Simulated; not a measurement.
# HfS₂ on SnS₂: where the band edges lie

One sheet of HfS₂ on one of SnS₂, each strained by 0.5 % to share one cell. The atoms are relaxed. Colours show on which sheet each state lies. Calculated with the PBE functional (a plane-wave cutoff of 420 eV and 12 × 12 × 1 k-points). Zero is the highest filled state on the path.

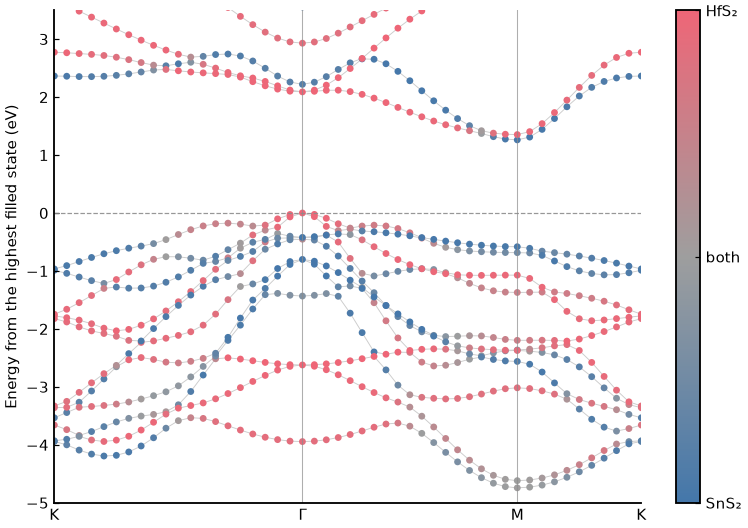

The highest filled state on the path, at Γ, lies mostly on HfS₂; the lowest empty one, at M, lies mostly on SnS₂. The gap between them is 1.26 eV, which PBE as a rule makes too small. The edges lie on different sheets, which makes the line-up type II. The functional's gap error differs between the two materials, which can move close edges past each other. Spin–orbit coupling is left out; a second run with it takes the gap on the mesh from 1.26 to 1.20 eV.

Measured cost: 9.9 s on 8 threads of Arm Neoverse V2, shared host (SCF, states at listed k-points, fields at the nuclei and DOS, PBE, HfSnS4, 6 atoms, k-mesh 12×12×1, cutoff 420 eV).
